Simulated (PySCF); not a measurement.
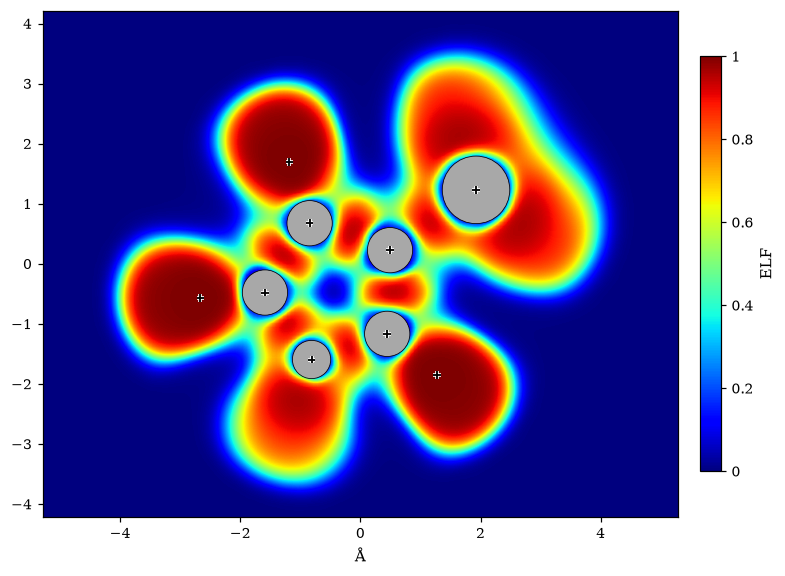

The ELF on a plane through atoms (crosses mark nuclei in the plane; grey discs cover the cores).

The calculation used CAM-B3LYP/def2-SVPD, SCF density, gas phase in PySCF.

Candidates:
A. C$_{4}$H$_{9}$NOSi (SMILES C=CC[SiH2]NC=O)
B. C$_{5}$H$_{3}$F$_{3}$NS (SMILES FC(F)(F)Sc1cc[n-]c1) (charge −1)
C. C$_{3}$H$_{6}$N$_{2}$O (SMILES [H]/N=C/CC(N)=O)

Question: Which system is this?

Answer: Candidate B: C$_{5}$H$_{3}$F$_{3}$NS on the plane of atoms S5, C6 and C7, which holds S, C, N and H. C–N (1.33 Å): the ELF peaks at about 0.90 between the atoms, as expected for a covalent bond. C–C (1.37 Å): the ELF peaks at about 0.95 between the atoms; localised, covalent bonding.

Run times: 3 timed runs behind this (TDDFT CAM-B3LYP/def2-SVPD; inputs of 12 to 16 atoms) took 36 s to 2 min of wall time each, on one thread of Arm Neoverse N1. The hosts were shared, so the times are rough.
